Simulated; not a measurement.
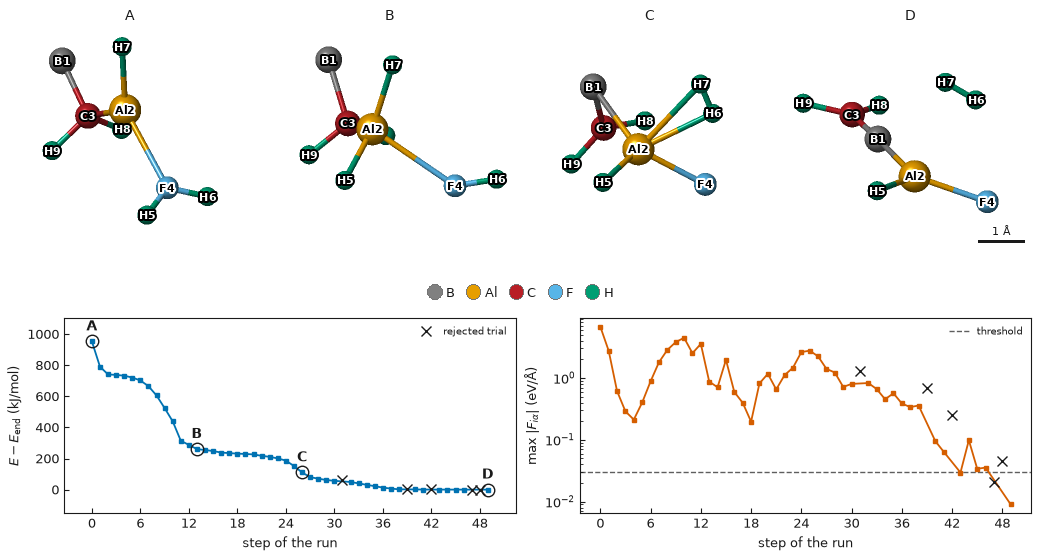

Frames of a relaxation of CH5AlBF, marked on the history of the run. The picture is a ball-and-stick view, seen from a free direction.



Computed with RKS PBE-D4/def2-SVP. (force threshold 0.03 eV/Å; at most 250 steps)

Question: What happens along the run?

Answer: After 44 accepted moves (49 points after the start) the energy has fallen by 952.7 kJ/mol. The largest force component goes from 6.8 to 0.009 eV/Å. The line search rejected the trial steps at points 31, 39, 42, 47, 48 of the run, counted from 0. The forces were under the threshold at step 43 (counted from 0), but the run went on from there. The largest move after the best rigid fit is that of H6, 2.20 Å. Largest moves by element: H 2.20 Å, B 2.09 Å, Al 1.53 Å, F 1.06 Å, C 0.76 Å. Near-neighbour distances that change, for instance: H6–H7 3.790 → 0.773 Å, F4–H5 0.910 → 2.805 Å, F4–H6 0.910 → 2.425 Å, Al2–C3 1.991 → 3.485 Å. New bonds form, among them: Al2–H5 (2.72 → 1.59 Å), B1–Al2 (2.84 → 2.08 Å), H6–H7 (3.79 → 0.77 Å). Bonds break, among them: Al2–C3 (1.99 → 3.48 Å), Al2–H7 (1.59 → 2.36 Å), F4–H5 (0.91 → 2.80 Å), F4–H6 (0.91 → 2.42 Å). Bond angles that change, for instance: B1–C3–H9 107.6° → 123.2°, B1–C3–H8 107.6° → 122.3°, H8–C3–H9 105.7° → 114.5°. From step 0 to 13: H5 moves most (1.58 Å), energy −692.0 kJ/mol. From step 13 to 26: H6 moves most (1.63 Å), energy −149.9 kJ/mol. From step 26 to 49: B1 moves most (1.40 Å), energy −110.7 kJ/mol.

Run time: a run of the calculation behind this (9 atoms in its input) took 65 s of wall time on 2 threads of Arm Neoverse V2. Command: `dft run in.yaml --threads 2 --pin off --events-out ev --progress --plain --max-ram 4352MiB`. The host was shared, and the program was a development build.
